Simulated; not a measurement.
# Run report: GeSi, single-point calculation

The run: single-point calculation of GeSi (slab, 4 atoms in the cell). Method and program: DFT, PBE, dispersion d3bj, plane waves, PAW, PAW set soft_1, no spin polarisation.

Figures and captions count atoms from 1; the log counts them from 0 in places.

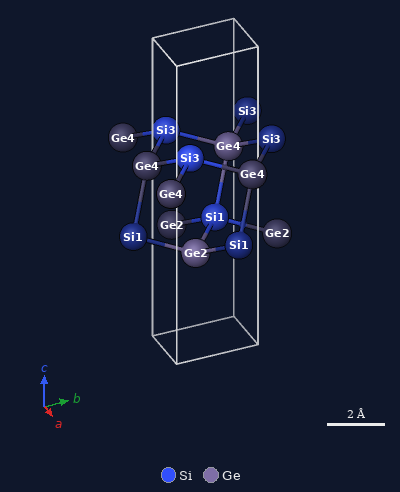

The structure as given in the input (ball-and-stick view of the cell of the calculation, with the vacuum cut short, seen slightly off an axis; neighbours outside the cell are drawn fainter; atoms are numbered from 1 in the order of the input).

Input file:
```yaml
crystal:
  lattice:
    - [3.9206516688, 0.0, 0.0]
    - [-1.9603258344, 3.3953839446, 0.0]
    - [0.0, 0.0, 18.6760188852]
  atoms:
    - { symbol: Si, position: [0.3333333333, 0.6666666667, 0.2802574392] }
    - { symbol: Ge, position: [0.6666666667, 0.3333333333, 0.2409507094] }
    - { symbol: Si, position: [0.0, 1.1666666667, 0.4519033569] }
    - { symbol: Ge, position: [0.3333333333, 0.8333333333, 0.4131893487] }
basis:
  ecutwfc: "700 eV"
kpoints:
  mp_grid: { grid: [9, 9, 1] }
hamiltonian:
  xc: pbe
  pseudopotentials: { kind: paw, paw: { folder: soft_1 } }
  dispersion: d3bj
scf:
  occupations: { method: gaussian, width: 0.1 }
  n_extra_bands: 16
output:
  forces: true
  eigenvalues: true
efield:
  axis: 3
  dipole_correction: true
  ramp_width: 0.04
```

Launched with:
```bash
dft run input.yaml --threads 1 --pin off --max-ram 3072MiB --backend cpu --events-out ev --progress --plain --runs-dir out
```

Output:
```
scf.n_extra_bands = 16 over 18 filled bands (N_el = 36.0): the run solves 34 bands
Engine: dft, aarch64-unknown-linux-gnu
Pseudopotentials: kind: paw
Pseudopotential: Si, paw, valence charge 4, recommended cutoff 420 eV (normal), [file]
Pseudopotential: Ge, paw, valence charge 14, recommended cutoff 420 eV (normal), [file]
Functional definition: PBE
  parameter kappa = 0.804
  parameter beta = 0.06672455060314922
  exchange = pbe_x(kappa = kappa, mu = beta*pi^2/3)
  correlation = pbe_c(beta = beta)
Crystal: 4 atoms, lattice volume = 248.617 Å³
Basis set: ecut = 700 eV, 10551 PW (Γ), exchange–correlation on 72×72×324 points (8 copies of the dense FFT grid, shifted against one another)
Bands: 34, of which v1, the nominal top of the filled ones, is band 18 counted from 1 (17 counted from 0)
Symmetry: 1 space group operations
Space group: P1 (ITA 1), of the structure as read, at distance tolerance 6.3e-5 Å
k-points: 41 of 81 (time reversal used)
Non-local potential: Si, projectors of the file, l = 0: 2, l = 1: 2, l = 2: 1
Non-local potential: Ge, projectors of the file, l = 0: 2, l = 1: 2, l = 2: 3, l = 3: 1
PAW form: soft (Blöchl's): semilocal exchange-correlation on the pseudo side does not see the compensation charge
PAW one-centre angular grid: Si, 110 points (default); XC on 64 Gauss nodes
PAW one-centre angular grid: Ge, 590 points (default); XC on 64 Gauss nodes
Initial density: superposition of atomic densities (neutral atoms: chi_scale 0, normalization atom)
Initial wavefunctions: pseudopotential atomic-orbital guess
Functional: x = pbe(κ = 0.804, μ = 0.2195149727645171), c = pbe(β = 0.06672455060314922)
SCF iter   1: F=—  HF=-9860.919991 eV  |F-HF|=—  |Δ(HF+E_count)|=         —  Δρ=2.14e-2  dr2=1.28e0  ethr=3.10e-3  p=0.000 e·Å  D=2.78e-9 V/Å  ΔV_dip=-0.00 eV  dr2_dipole=7.39e-5  V_vac-E_F(+/−)=5.96/5.96 eV  ⟨swp⟩=8.2  Hψ=8339  notcnv=0  defer=178
efield: sawtooth ramp at fractional position 0.8264 (placed from the atoms, in the widest stretch of the axis that holds none; the zero of the levels goes with the place), width 0.0400; the density the first Hamiltonian is built on has a dipole p = 0.000 e·Å; the dipole correction subtracts the counter field D = 2.78e-9 V/Å, which shifts the + side's vacuum level by -0.00 eV against the − side's; the planar-averaged density in the ramp window peaks in size at 1.2e-8 e/Å³
preconditioner: auto → LDOS  [metal: Δε(μ)=0.087 eV  Ē_g=11.297 eV  σ=0.100 eV  W_gap=0.43  n_scr=40 (ndim 8)  ℏωp=9.4 eV  f_vac=0.571  D(μ)=0.77/eV (n_scr^D=4)  β→1.0]
SCF iter   2: F=—  HF=-9860.666276 eV  |F-HF|=—  |Δ(HF+E_count)|=   2.54e-1  Δρ=5.13e-3  dr2=1.50e-1  ethr=3.10e-3  p=-0.010 e·Å  D=-7.62e-3 V/Å  ΔV_dip=0.14 eV  dr2_dipole=1.15e-2  V_vac-E_F(+/−)=4.60/4.46 eV  ⟨swp⟩=2.7  Hψ=2212  notcnv=0  defer=421
SCF iter   3: F=—  HF=-9860.646166 eV  |F-HF|=—  |Δ(HF+E_count)|=   2.01e-2  Δρ=2.21e-3  dr2=9.33e-2  ethr=4.16e-4  p=0.008 e·Å  D=5.63e-3 V/Å  ΔV_dip=-0.11 eV  dr2_dipole=3.55e-2  V_vac-E_F(+/−)=4.78/4.88 eV  ⟨swp⟩=2.3  Hψ=1556  notcnv=0  defer=421
SCF iter   4: F=—  HF=-9860.638341 eV  |F-HF|=—  |Δ(HF+E_count)|=   7.83e-3  Δρ=7.31e-4  dr2=5.78e-3  ethr=2.59e-4  p=-0.008 e·Å  D=-5.97e-3 V/Å  ΔV_dip=0.11 eV  dr2_dipole=1.14e-3  V_vac-E_F(+/−)=4.83/4.72 eV  ⟨swp⟩=1.2  Hψ=1538  notcnv=0  defer=418
SCF iter   5: F=—  HF=-9860.637192 eV  |F-HF|=—  |Δ(HF+E_count)|=   1.15e-3  Δρ=2.11e-4  dr2=2.15e-4  ethr=1.61e-5  p=-0.006 e·Å  D=-4.28e-3 V/Å  ΔV_dip=0.08 eV  dr2_dipole=4.03e-6  V_vac-E_F(+/−)=4.78/4.70 eV  ⟨swp⟩=2.0  Hψ=1141  notcnv=0  defer=418
SCF iter   6: F=—  HF=-9860.637150 eV  |F-HF|=—  |Δ(HF+E_count)|=   4.21e-5  Δρ=6.18e-5  dr2=3.39e-5  ethr=5.98e-7  p=-0.006 e·Å  D=-4.14e-3 V/Å  ΔV_dip=0.08 eV  dr2_dipole=5.21e-7  V_vac-E_F(+/−)=4.77/4.69 eV  ⟨swp⟩=2.9  Hψ=1867  notcnv=0  defer=418
SCF iter   7: F=—  HF=-9860.637164 eV  |F-HF|=—  |Δ(HF+E_count)|=   1.40e-5  Δρ=1.77e-5  dr2=8.83e-7  ethr=9.43e-8  p=-0.006 e·Å  D=-4.13e-3 V/Å  ΔV_dip=0.08 eV  dr2_dipole=1.53e-8  V_vac-E_F(+/−)=4.76/4.69 eV  ⟨swp⟩=2.1  Hψ=1308  notcnv=0  defer=419
SCF iter   8: F=—  HF=-9860.637165 eV  |F-HF|=—  |Δ(HF+E_count)|=   1.04e-6  Δρ=3.92e-6  dr2=1.01e-7  ethr=2.78e-10  p=-0.006 e·Å  D=-4.13e-3 V/Å  ΔV_dip=0.08 eV  dr2_dipole=3.14e-9  V_vac-E_F(+/−)=4.76/4.68 eV  ⟨swp⟩=16.3  Hψ=10497  notcnv=0
SCF iter   9: F=-9860.637165 eV  HF=-9860.637165 eV  |F-HF|=8.38e-9  |Δ(HF+E_count)|=   4.48e-8  Δρ=1.49e-6  dr2=4.88e-9  ethr=2.78e-10  p=-0.006 e·Å  D=-4.13e-3 V/Å  ΔV_dip=0.08 eV  dr2_dipole=2.14e-13  V_vac-E_F(+/−)=4.76/4.68 eV  ⟨swp⟩=7.7  Hψ=5651  notcnv=0
SCF 1 converged in 9 iterations: F = -9860.637165 eV  dr2 = 4.88e-9
  greatest PAW one-centre occupation: 0.998 electrons in one spin orbital (limit 2), on the Ge atom at site 1 (counted from 0), in its partial waves of l = 2
SCF converged after 9 iterations
Free energy (F): -9860.637165 eV
Harris-Foulkes:  -9860.637165 eV  (|F-HF|=8.38e-9)
Internal energy: -9860.634848 eV  (E = F + TS)
E sigma→0 (E₀):  -9860.636007 eV
Entropy (-TS):   -0.002317 eV (-0.579 meV/atom)
Fermi energy:    -0.609992 eV
Dipole field:    D = -0.004125 V/Å  (p = -0.005667 e·Å, saw-weighted, corrected)
Work function:   Φ+ = 4.7617 eV   Φ− = 4.6847 eV
Levels:          The Fermi level and band energies are counted from a zero that moves with the ramp; work functions are not
--- Per-component energies (eV) ---
  E_band       = -583.871491
  E_kinetic    = 262.711965
  E_local      = -17729.655178  (includes V_loc(G=0)·N_el)
  E_nonlocal   = 479.417037
  E_hartree    = 8604.175030
  E_xc         = -254.101994
  E_vxc        = -222.593560  (∫ρ·V_xc dr)
  E_paw        = -5047.159527  (= ΣΔE_a)
  E_vpaw       = -582.076255  (= ΣTr[D̂ρ^β])
  E_aug_tail   = 0.000010  (compensation charges beyond the density's cutoff)
  E_efield     = 0.000012  (sawtooth field / dipole correction)
  E_vefield    = -0.029617  (∫n·V_field dr)
  E_ewald      = 3824.925309
  E_disp       = -0.947513  (pairwise vdW)
  E_smearing   = -0.002317  (= −TS)
  E_closure    = -0.000000  (closes the sum)
  Σ components = -9860.637165   (vs F -9860.637165, Δ=0.00e0)
--- Forces (eV/Å), atoms counted from 1 ---
  atom   1  Si    -0.08161517    -0.00504098     0.00055039
  atom   2  Ge    -0.04647623     0.03555418     0.00119897
  atom   3  Si     0.06367506    -0.05207124    -0.00164454
  atom   4  Ge     0.06441635     0.02155743    -0.00010571
  max |Σ_I F_I| component: 8.85e-7 eV/Å
--- Band table (eV; the first three rows and the last of 41) ---
  k-point 0: bands = ["-24.9383", "-24.9111", "-24.9022", "-24.8646", "-24.8629", "-24.7526", "-24.7336", "-24.7266", "-24.6882", "-24.6802", "-12.2951", "-11.2318", "-5.6700", "-2.2955", "-1.4875", "-1.2267", "-1.0501", "-0.8241", "0.5889", "1.0839", "1.3841", "2.6109", "2.9210", "3.1450", "3.3687", "3.7542", "3.9273", "5.2100", "5.7918", "6.8325", "7.1357", "7.5332", "7.9808", "8.2014"]
  k-point 1: bands = ["-24.9376", "-24.9116", "-24.9022", "-24.8636", "-24.8630", "-24.7521", "-24.7338", "-24.7267", "-24.6871", "-24.6803", "-12.1537", "-11.0934", "-5.6441", "-2.7621", "-2.4558", "-1.6127", "-1.5847", "-1.1494", "1.0421", "1.6238", "1.8292", "2.9264", "3.0950", "3.2752", "3.8864", "3.9136", "4.1232", "5.2318", "5.7808", "6.6234", "6.7475", "7.5678", "7.7853", "8.6661"]
  k-point 2: bands = ["-24.9358", "-24.9129", "-24.9023", "-24.8634", "-24.8609", "-24.7509", "-24.7344", "-24.7270", "-24.6843", "-24.6806", "-11.7350", "-10.6876", "-5.8890", "-4.1066", "-3.7956", "-2.2145", "-1.6244", "-1.4809", "0.4930", "1.4757", "1.8899", "3.7598", "3.9407", "4.3086", "4.5226", "4.8851", "5.1595", "5.2363", "5.5840", "6.3615", "6.9276", "7.1513", "8.1762", "8.5921"]
  k-point 40: bands = ["-24.9335", "-24.9121", "-24.9048", "-24.8648", "-24.8555", "-24.7474", "-24.7338", "-24.7300", "-24.6874", "-24.6740", "-10.6363", "-9.5966", "-7.3072", "-6.6530", "-3.6111", "-3.2721", "-2.9932", "-1.0278", "0.0949", "1.5257", "2.1470", "2.5422", "4.3362", "4.7482", "5.6536", "5.8894", "6.1590", "6.4379", "7.0705", "7.3755", "7.9922", "8.3279", "8.6659", "9.1179"]
```

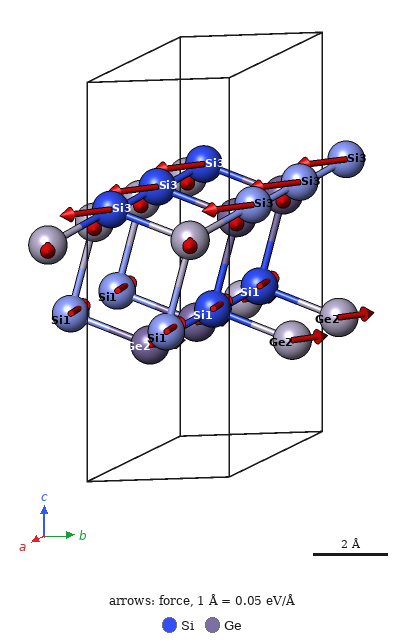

Forces on the atoms as red arrows (ball-and-stick view of the 2 × 1 repeat of the cell, with the vacuum cut short, seen slightly off an axis; neighbours outside the cell are drawn fainter; atoms are numbered from 1 in the order of the input). The largest act on Si1, Si3 (0.08 eV/Å); Ge4 (0.07 eV/Å); Ge2 (0.06 eV/Å). The geometry is not a stationary point of this energy.

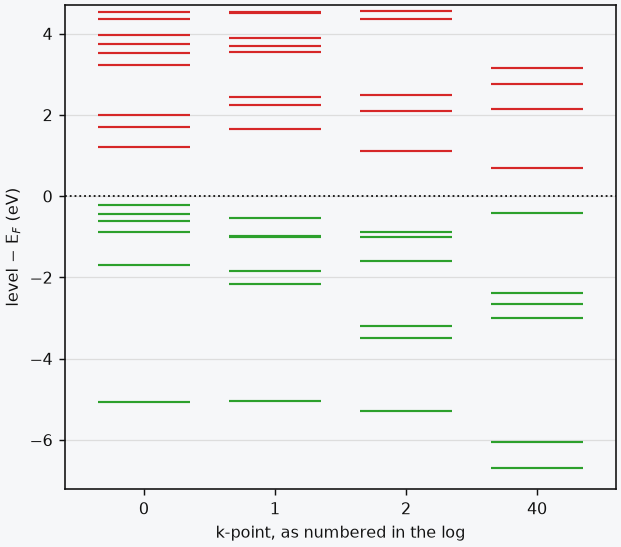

Kohn–Sham levels near the Fermi level (dotted) at the few k-points that the log prints; levels within 0.02 eV of each other stand side by side. Among these points the highest filled and lowest empty levels are 0.92 eV apart; the gap on the full mesh, 0.17 eV, has an edge at a point that isn't printed.

Key numbers:

```tsv
quantity	value
outcome	converged
electrons treated	36
free energy	−9860.6372 eV
Fermi energy	−0.610 eV
gap on the k-point mesh	0.17 eV
largest force (length of the vector)	0.082 eV/Å
hardware	1 thread of Arm Neoverse N1, 98 GiB of memory available, shared host
wall time	2 min
peak memory	0.93 GiB
```

Remarks:

Settings chosen away from the usual ones: scf.n_extra_bands set to 16; basis.ecutwfc set to 700 eV (from 420).
